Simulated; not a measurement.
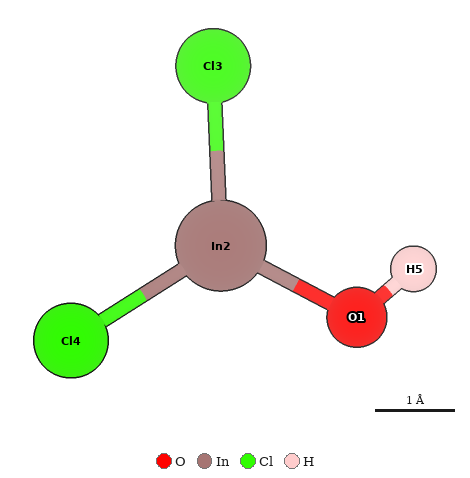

Fig. 1: The starting structure (ball-and-stick view, seen on its broad side; atoms are numbered from 1 in the order of the input). Sticks mark near contacts. Bond lengths as drawn: Cl–In 2.29 to 2.31 Å, H–O 0.96 Å and In–O 1.96 Å.

**Run report: InHCl₂O (charge −1), geometry relaxation**

- system: InHCl₂O, charge −1, multiplicity 2
- method: B3LYP/def2-SVP, UKS, core potentials def2-SVP

The geometry comes from this level: PBE0-D4/def2-TZVP. Figures and captions count atoms from 1; the log counts them from 0 in places.

The input:
```yaml
basis:
  gaussian:
    orbitals: def2-SVP
crystal:
  periodic: [false, false, false]
  atoms:
    - {symbol: O, position_ang: [-0.347800, 1.510200, -0.137200]}
    - {symbol: In, position_ang: [-0.087900, -0.432900, -0.100800]}
    - {symbol: Cl, position_ang: [1.722600, -1.320600, 1.019900]}
    - {symbol: Cl, position_ang: [-1.580600, -1.801600, -1.170600]}
    - {symbol: H, position_ang: [0.343600, 1.971200, 0.347200]}
total_charge: -1
magnetization:
  spin_polarized: true
  initial_magnetization: 1
hamiltonian:
  xc: {name: B3LYP}
relax: {}
```

Machine: 1 thread of Arm Neoverse V1, 24 GiB of memory available, shared host.

Launch command:
```bash
dft run run.yaml --threads 1 --pin off --max-ram 3480MiB --events-out events.jsonl --progress --plain --runs-dir runs
```

Log:
```
The last accepted step is kept in runs//last_step.txt (removed where the run ends without a failure and the disk answers)
Functional definition: B3LYP
  name "B3LYP"
  parameter a0 = 0.2
  parameter ax = 0.72
  parameter ac = 0.81
  exchange = (1 - a0 - ax)*slater_x + ax*b88_x + a0*exact_x
  correlation = (1 - ac)*vwn_rpa_c + ac*lyp_c
897 factors; integrals over basis functions are off by at most 1.8e-4 eV
mean field evaluation 1: about -32276.3436 eV, gradient 2.4e1 eV
mean field evaluation 2: about -32257.8857 eV, gradient 7.0e1 eV
mean field evaluation 4: about -32278.6626 eV, gradient 3.1e0 eV
mean field evaluation 8: about -32278.7102 eV, gradient 2.7e-2 eV
mean field evaluation 16: about -32277.9573 eV, gradient 4.4e0 eV
mean field -32278.71016205 eV, -1186.2207191599 hartree, gradient 5.8e-5 eV, S^2 0.751776; 2 other end points of the search recorded, 0 dependent functions left out
the calculation of the forces begins
reference -32278.71040617 eV, -1186.2207281310 hartree; 33, 32 occupied and 48, 49 virtual orbitals, 897 factors
relax step   1: F+E_penalty+E_count = -32278.71016205 eV  Δ(F+E_penalty+E_count) = +0.000e0 eV  max|allowed force component| = 2.569e0 eV/Å  Δτ_max = 0.0000 Å  (37 SCF iters, accepted)
these checks for a lower state are left out or cut short: starts, cluster_reference, orbital_swaps, neighbouring_geometries, increment
897 factors; integrals over basis functions are off by at most 1.9e-4 eV
mean field -32279.64845124 eV, -1186.2552006513 hartree, gradient 1.1e-5 eV, S^2 0.752504; 0 other end points of the search recorded, 0 dependent functions left out
[... from here on the field's lines of each further geometry are left out, up to the last ...]
relax step   2: F+E_penalty+E_count = -32279.64845124 eV  Δ(F+E_penalty+E_count) = -9.383e-1 eV  max|allowed force component| = 9.321e-1 eV/Å  Δτ_max = 0.1914 Å  (33 SCF iters, accepted)
relax step   3: F+E_penalty+E_count = -32279.77448140 eV  Δ(F+E_penalty+E_count) = -1.260e-1 eV  max|allowed force component| = 8.849e-2 eV/Å  Δτ_max = 0.1398 Å  (31 SCF iters, accepted)
relax step   4: F+E_penalty+E_count = -32279.79064951 eV  Δ(F+E_penalty+E_count) = -1.617e-2 eV  max|allowed force component| = 1.370e-1 eV/Å  Δτ_max = 0.1352 Å  (32 SCF iters, accepted)
relax step   5: F+E_penalty+E_count = -32279.81332589 eV  Δ(F+E_penalty+E_count) = -2.268e-2 eV  max|allowed force component| = 1.684e-1 eV/Å  Δτ_max = 0.1950 Å  (31 SCF iters, accepted)
relax step   6: F+E_penalty+E_count = -32279.86620645 eV  Δ(F+E_penalty+E_count) = -5.288e-2 eV  max|allowed force component| = 3.292e-1 eV/Å  Δτ_max = 0.1912 Å  (34 SCF iters, accepted)
relax step   7: F+E_penalty+E_count = -32279.94338293 eV  Δ(F+E_penalty+E_count) = -7.718e-2 eV  max|allowed force component| = 4.134e-1 eV/Å  Δτ_max = 0.1915 Å  (33 SCF iters, accepted)
relax step   8: F+E_penalty+E_count = -32280.04734689 eV  Δ(F+E_penalty+E_count) = -1.040e-1 eV  max|allowed force component| = 4.318e-1 eV/Å  Δτ_max = 0.1952 Å  (33 SCF iters, accepted)
relax step   9: F+E_penalty+E_count = -32280.11926332 eV  Δ(F+E_penalty+E_count) = -7.192e-2 eV  max|allowed force component| = 1.526e0 eV/Å  Δτ_max = 0.1947 Å  (33 SCF iters, accepted)
relax step  10: F+E_penalty+E_count = -32280.18270733 eV  Δ(F+E_penalty+E_count) = -6.344e-2 eV  max|allowed force component| = 1.414e-1 eV/Å  Δτ_max = 0.1221 Å  (31 SCF iters, accepted)
relax step  11: F+E_penalty+E_count = -32280.18409195 eV  Δ(F+E_penalty+E_count) = -1.385e-3 eV  max|allowed force component| = 2.675e-1 eV/Å  Δτ_max = 0.0979 Å  (33 SCF iters, accepted)
relax step  12: F+E_penalty+E_count = -32280.19440808 eV  Δ(F+E_penalty+E_count) = -1.032e-2 eV  max|allowed force component| = 6.710e-2 eV/Å  Δτ_max = 0.0692 Å  (31 SCF iters, accepted)
relax step  13: F+E_penalty+E_count = -32280.19554165 eV  Δ(F+E_penalty+E_count) = -1.134e-3 eV  max|allowed force component| = 3.008e-2 eV/Å  Δτ_max = 0.0176 Å  (30 SCF iters, accepted)
relax step  14: F+E_penalty+E_count = -32280.19572132 eV  Δ(F+E_penalty+E_count) = -1.797e-4 eV  max|allowed force component| = 1.209e-2 eV/Å  Δτ_max = 0.0088 Å  (26 SCF iters, accepted)
the calculation of the forces begins
reference -32280.19604614 eV, -1186.2753243929 hartree; 33, 32 occupied and 48, 49 virtual orbitals, 897 factors
relax step  15: F+E_penalty+E_count = -32280.19580025 eV  Δ(F+E_penalty+E_count) = -7.893e-5 eV  max|allowed force component| = 2.240e-3 eV/Å  Δτ_max = 0.0102 Å  (25 SCF iters, accepted)
897 factors; integrals over basis functions are off by at most 2.3e-4 eV
mean field evaluation 128: about -32280.1958 eV, gradient 7.8e-3 eV
```

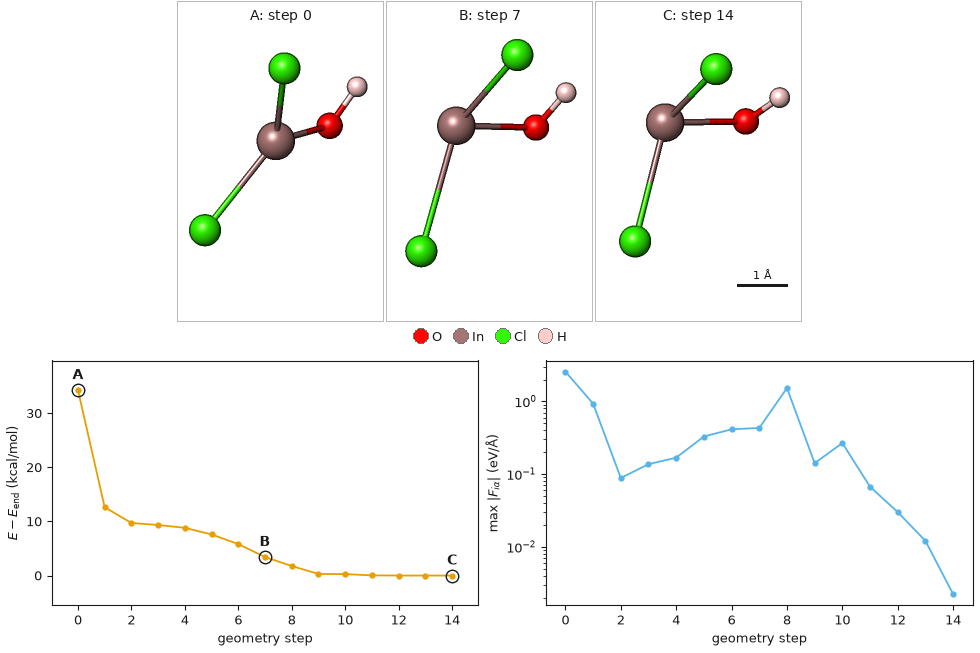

Fig. 2: Frames of the relaxation (ball-and-stick view, seen at a tilt) above the curves, on which the letters mark them (the first geometry is step 0 here and step 1 in the log).

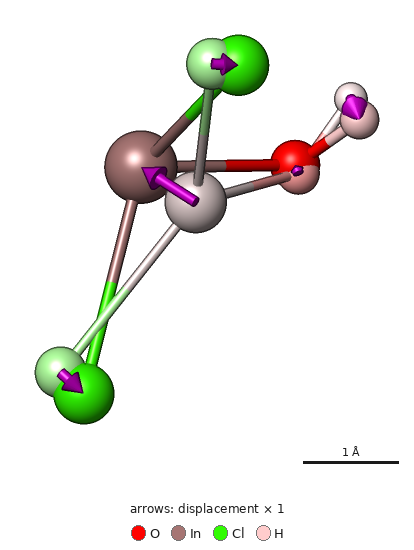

Fig. 3: Start (faint) and end (solid) with the displacements as pink arrows, at true length (ball-and-stick view, seen at a tilt). The two geometries are laid on each other by the best rigid fit. The largest move after the best rigid fit is that of In2, 0.76 Å. By element the largest moves are In 0.76 Å, H 0.44 Å, Cl 0.34 Å, O 0.10 Å. Among the contacts that change: In2–Cl4 2.290 → 2.513 Å, In2–Cl3 2.307 → 2.527 Å, O1–In2 1.961 → 2.088 Å, O1–H5 0.962 → 0.970 Å. Among the angles that change: O1–In2–Cl3 119.6° → 100.9°, Cl3–In2–Cl4 120.6° → 109.6°, O1–In2–Cl4 119.8° → 108.9°. Over 14 geometry steps the energy falls by 34.3 kcal/mol. Largest force component: 2.6 eV/Å at the start, 0.0022 eV/Å at the end. (Atoms are counted from 1 in the order of the input.)

```
mean field -32280.19580025 eV, -1186.2753153566 hartree, gradient 2.7e-5 eV, S^2 0.752569; 1 other end points of the search recorded, 0 dependent functions left out
the calculation of the forces begins
reference -32280.19604614 eV, -1186.2753243929 hartree; 33, 32 occupied and 48, 49 virtual orbitals, 897 factors
Total energy: -32280.19604614 eV, -1186.2753243929 hartree
Atom 0 at    -0.385114     1.536049     0.002442 Å, force     0.002240    -0.001862     0.000422 eV/Å
Atom 1 at    -0.552383    -0.487355     0.490372 Å, force    -0.000118     0.001502    -0.000145 eV/Å
Atom 2 at     1.873885    -1.094648     0.847848 Å, force    -0.000289     0.000066    -0.000288 eV/Å
Atom 3 at    -1.449695    -1.734310    -1.498254 Å, force    -0.000227    -0.000643    -0.000235 eV/Å
Atom 4 at     0.563207     1.706564     0.116091 Å, force    -0.001606     0.000936     0.000246 eV/Å
Dipole moment:    -0.081556     0.065222     0.369795 e Å
```

Trajectory as extended XYZ (Å, eV, eV/Å), 15 frames, from step=1 to step=15:
```
5
Properties=species:S:1:pos:R:3:forces:R:3 step=1 energy=-32278.71016
O    -0.3478    1.5102   -0.1372   -0.8223   2.5691  -0.3636
In   -0.0879   -0.4329   -0.1008    0.1183   0.4777   0.1192
Cl    1.7226   -1.3206    1.0199    2.5660  -1.2694   1.5856
Cl   -1.5806   -1.8016   -1.1706   -2.2459  -2.0031  -1.6079
H     0.3436    1.9712    0.3472    0.3840   0.2258   0.2667
5
Properties=species:S:1:pos:R:3:forces:R:3 step=2 energy=-32279.64845
O    -0.3683    1.6143   -0.1437   -0.2520   0.9321  -0.1039
In   -0.0915   -0.4196   -0.1014    0.0813  -0.2438   0.0457
Cl    1.8710   -1.3931    1.1116    0.6513  -0.2650   0.4043
Cl   -1.7114   -1.9060   -1.2635   -0.5720  -0.4330  -0.4063
H     0.3501    2.0307    0.3555    0.0914   0.0096   0.0603
5
Properties=species:S:1:pos:R:3:forces:R:3 step=3 energy=-32279.77448
O    -0.3811    1.6391   -0.1503    0.0399   0.0829   0.0255
In   -0.0883   -0.4523   -0.0978   -0.0167  -0.0724   0.0010
Cl    1.9848   -1.3628    1.1870    0.0885   0.0147   0.0534
Cl   -1.8241   -1.9102   -1.3389   -0.0652   0.0051  -0.0476
H     0.3586    2.0124    0.3585   -0.0464  -0.0304  -0.0324
5
Properties=species:S:1:pos:R:3:forces:R:3 step=4 energy=-32279.79065
O    -0.3795    1.5855   -0.1484    0.0923  -0.1370   0.0319
In   -0.0874   -0.5136   -0.0874   -0.0580   0.0599   0.0131
Cl    2.0562   -1.2599    1.2378   -0.0070   0.0517  -0.0172
Cl   -1.9072   -1.8403   -1.3950    0.0218   0.0500   0.0027
H     0.3678    1.9546    0.3515   -0.0491  -0.0246  -0.0306
5
Properties=species:S:1:pos:R:3:forces:R:3 step=5 energy=-32279.81333
O    -0.3698    1.4884   -0.1303    0.1373  -0.1684   0.0110
In   -0.1193   -0.6034   -0.0392   -0.0803   0.0731   0.1080
Cl    2.1337   -1.0864    1.2819   -0.1155   0.0731  -0.1282
Cl   -1.9966   -1.7349   -1.4807    0.1321   0.0860   0.0398
H     0.4020    1.8626    0.3268   -0.0736  -0.0638  -0.0305
5
Properties=species:S:1:pos:R:3:forces:R:3 step=6 energy=-32279.86621
O    -0.3342    1.4092   -0.1508    0.0895  -0.2177   0.0217
In   -0.2210   -0.6740    0.1066   -0.0801   0.1838   0.1298
Cl    2.1861   -0.9384    1.2540   -0.2941   0.0318  -0.2631
Cl   -2.0138   -1.6486   -1.5687    0.3292   0.1097   0.1466
H     0.4328    1.7781    0.3174   -0.0446  -0.1076  -0.0350
5
Properties=species:S:1:pos:R:3:forces:R:3 step=7 energy=-32279.94338
O    -0.3216    1.3761   -0.1592    0.0048  -0.2377   0.0825
In   -0.3298   -0.6812    0.2640    0.0078   0.2892  -0.0779
Cl    2.1737   -0.8891    1.1712   -0.4134  -0.0319  -0.2674
Cl   -1.9339   -1.6103   -1.6089    0.4086   0.0857   0.2846
H     0.4615    1.7309    0.2914   -0.0078  -0.1054  -0.0218
5
Properties=species:S:1:pos:R:3:forces:R:3 step=8 energy=-32280.04735
O    -0.3369    1.3923   -0.1265    0.2364  -0.0680   0.2599
In   -0.4484   -0.6327    0.4112    0.1296   0.2437  -0.3399
Cl    2.0943   -0.9012    1.0434   -0.4318  -0.0641  -0.1806
Cl   -1.7761   -1.6256   -1.6113    0.3625   0.0772   0.3944
H     0.5169    1.6935    0.2417   -0.2967  -0.1889  -0.1338
5
Properties=species:S:1:pos:R:3:forces:R:3 step=9 energy=-32280.11926
O    -0.3773    1.4681   -0.0499    1.4913   0.3439   0.4266
In   -0.5295   -0.5442    0.4802    0.0826  -0.0864  -0.3401
Cl    1.9762   -0.9755    0.9221   -0.2844  -0.0215  -0.0835
Cl   -1.6002   -1.7000   -1.5734    0.2367   0.1274   0.3647
H     0.5808    1.6779    0.1794   -1.5263  -0.3634  -0.3677
5
Properties=species:S:1:pos:R:3:forces:R:3 step=10 energy=-32280.18271
O    -0.3661    1.5453    0.0440   -0.0088  -0.0223  -0.0655
In   -0.5607   -0.4928    0.4516    0.0267  -0.1117  -0.0245
Cl    1.8978   -1.0220    0.8723   -0.1259  -0.0079  -0.0617
Cl   -1.5140   -1.7756   -1.5349    0.1221   0.1322   0.1414
H     0.5930    1.6713    0.1255   -0.0141   0.0097   0.0103
5
Properties=species:S:1:pos:R:3:forces:R:3 step=11 energy=-32280.18409
O    -0.3793    1.4980   -0.0279   -0.0835  -0.0371   0.0897
In   -0.5629   -0.5079    0.5274    0.0684   0.0023  -0.2675
Cl    1.9034   -1.0316    0.8605   -0.1090  -0.0166   0.0062
Cl   -1.4764   -1.6859   -1.5239    0.0524   0.0134   0.1723
H     0.5652    1.6537    0.1225    0.0717   0.0380  -0.0007
5
Properties=species:S:1:pos:R:3:forces:R:3 step=12 energy=-32280.19441
O    -0.3735    1.5350   -0.0059    0.0503   0.0016   0.0107
In   -0.5624   -0.4874    0.4799   -0.0254   0.0519   0.0658
Cl    1.8639   -1.0641    0.8377    0.0575  -0.0281   0.0108
Cl   -1.4534   -1.7430   -1.4924   -0.0250  -0.0355  -0.0671
H     0.5752    1.6858    0.1392   -0.0574   0.0101  -0.0201
5
Properties=species:S:1:pos:R:3:forces:R:3 step=13 energy=-32280.19554
O    -0.3801    1.5381    0.0047    0.0283  -0.0104   0.0048
In   -0.5603   -0.4861    0.4868    0.0093  -0.0010   0.0013
Cl    1.8722   -1.0761    0.8443   -0.0099  -0.0042  -0.0002
Cl   -1.4533   -1.7405   -1.5001    0.0024   0.0054   0.0024
H     0.5714    1.6910    0.1228   -0.0301   0.0102  -0.0082
5
Properties=species:S:1:pos:R:3:forces:R:3 step=14 energy=-32280.19572
O    -0.3825    1.5372    0.0042   -0.0007  -0.0121   0.0020
In   -0.5572   -0.4868    0.4893    0.0090   0.0028  -0.0026
Cl    1.8730   -1.0847    0.8458   -0.0083  -0.0016   0.0000
Cl   -1.4510   -1.7371   -1.4995    0.0009   0.0028   0.0025
H     0.5676    1.6976    0.1186   -0.0009   0.0081  -0.0019
5
Properties=species:S:1:pos:R:3:forces:R:3 step=15 energy=-32280.19580
O    -0.3851    1.5360    0.0024    0.0022  -0.0019   0.0004
In   -0.5524   -0.4874    0.4904   -0.0001   0.0015  -0.0001
Cl    1.8739   -1.0946    0.8478   -0.0003   0.0001  -0.0003
Cl   -1.4497   -1.7343   -1.4983   -0.0002  -0.0006  -0.0002
H     0.5632    1.7066    0.1161   -0.0016   0.0009   0.0002
```

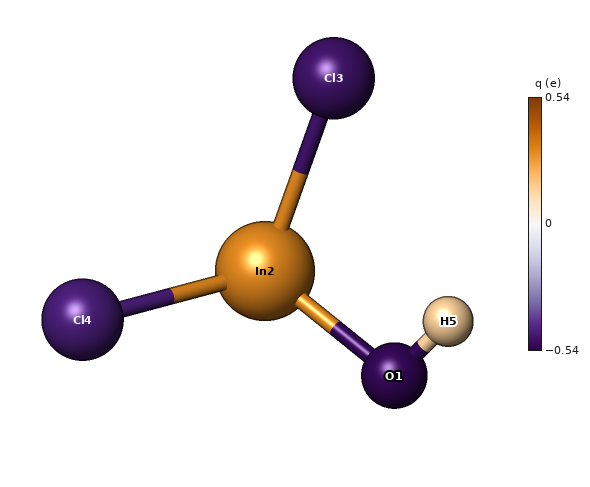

Fig. 4: Mulliken charges, as the colour of each atom (ball-and-stick view, seen at a tilt; atoms are numbered from 1 in the order of the input). By element: O −0.51, In +0.30, Cl −0.48 to −0.45 and H +0.14 e.

Key numbers:

- outcome: converged
- total energy: −1186.275324 hartree
- basis functions: 81
- largest force: 0.003 eV/Å
- ⟨S²⟩: 0.753
- SCF solution under orbital rotations: stable
- wall time: 1.9 min
- peak memory: 0.26 GiB
